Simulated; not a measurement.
# Settings and their price: generalised stacking fault on (110) of a LiCl-LiBr solid solution (56 atoms)

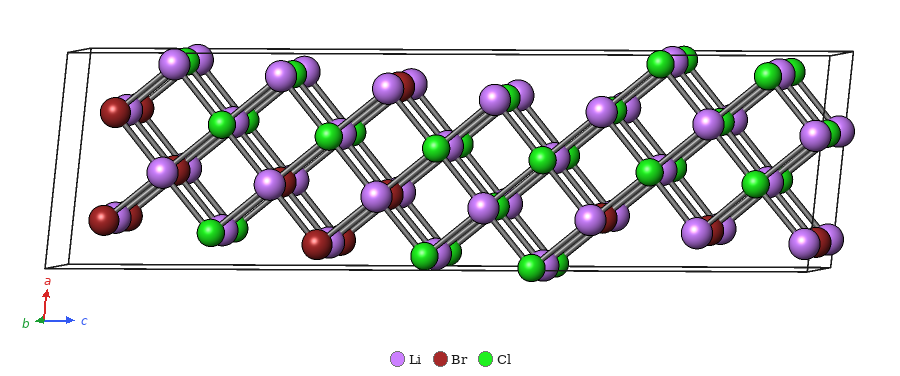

The cell (lithium purple, bromine red, chlorine green). Some periodic images of atoms are drawn too.

The cell holds 56 atoms: 28 Li, 10 Br and 18 Cl. Cell: a = 7.448 Å, b = 5.266 Å, c = 26.415 Å, α = 90.0°, β = 83.9°, γ = 90.0°. It derives from LiCl and LiBr. Rock-salt LiCl lattice (a = 5.2663 Å, the value set for the mixture), cell with z along [110], 2 x 1 x 7 periods; the third cell vector is tilted by 0.750 of 1/2[1-10] and lengthened by 0.2 Å, so the cell holds one fault; displaced by a Gaussian of 0.01 Å; 10 of 28 Cl sites given to Br at random (lattice constant by Vegard's rule between LiCl and LiBr).

Geometry: as built.

Reference run: Kohn-Sham DFT, PBE, PAW (set soft_2), plane waves, cutoff 420 eV, k-mesh 2×3×1, fermi-dirac smearing of 0.05 eV.

```
r.m.s. force component                           : 0.206 eV/Å
pressure                                         : 0.7676 GPa
gap (highest filled to lowest empty level) : 5.453 eV
SCF cycles                                       : 6
time                                             : 21 s on 4 threads of Intel Xeon 6975P-C (Granite Rapids), shared host
```

Q: Estimate how much each variant changes the results, and its time and memory.
- functional BLYP
- k-mesh 3×4×2
- dispersion D4
- support functions medium
- Γ point alone

Differences are against the plane-wave reference (Kohn-Sham DFT, PBE, PAW (set soft_2), plane waves), whose r.m.s. force component is 0.206 eV/Å. Energies are set beside the reference only for runs with its functional, potentials and electron count. Times are for 4 threads of Intel Xeon 6975P-C (Granite Rapids), shared host. The reference's time includes the DOS and grids, which some other runs skip.

| run | Δ force, r.m.s. (meV/Å) | share of r.m.s. force (%) | Δ energy (meV/atom) | Δ pressure (GPa) | Δ gap (eV) | cycles | time | host memory (GiB) |
| --- | --- | --- | --- | --- | --- | --- | --- | --- |
| reference | - | - | - | - | - | 6 | 21 s | 3.0 |
| functional BLYP | 7.4 | 3.59 | - | 1.51 | 0.120 | 7 | 19 s | 3.0 |
| k-mesh 3×4×2 | 0.207 | 0.100 | -0.666 | -0.0204 | 0.0011 | 6 | 61 s | 4.8 |
| dispersion D4 | 1.76 | 0.853 | - | -1.17 | 0 | 6 | 20 s | 3.0 |
| support functions medium | 0.09 | 0.0438 | -0.249 | 0.0012 | 6.0e-4 | 17 | 57 s | 1.6 |
| Γ point alone | 25.8 | 12.5 | -25.0 | -0.647 | -0.0045 | 6 | 2.9 s | 1.0 |

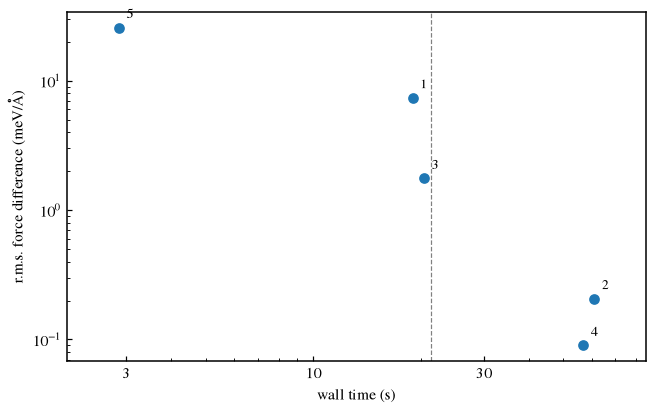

Force difference from the reference against wall time; the dashed line marks the reference's time. Points: 1 functional BLYP; 2 k-mesh 3×4×2; 3 dispersion D4; 4 support functions medium; 5 Γ point alone.

Among the changes of functional, dispersion, potentials or spin set against this reference, functional BLYP moves the forces most, by 7.4 meV/Å r.m.s. (3.6 %). Among numerical settings the force difference runs from 0.09 meV/Å (support functions medium) to 26 meV/Å (Γ point alone). At 56 atoms the run with support functions medium takes roughly 2.7 times the time of plane waves (whose run also made extra analyses, so the like-for-like ratio is larger), in 17 SCF cycles against 6. Differences between support functions and plane waves include what basis error the plane-wave run still has. The cell is under 6 Å thick along one periodic direction, so every atom has periodic images of itself close by, which move with it and show among its neighbours and in g(r).

[Logs are printed without paths, hosts, clocks, repeated set-up lines and the standing remarks that a program may print on its own settings, such as how far it seeks lower states.]

[Hosts, paths, dates, database ids (printed as entryN), source tags and the programs' standing remarks are cut or masked in the printed files.]
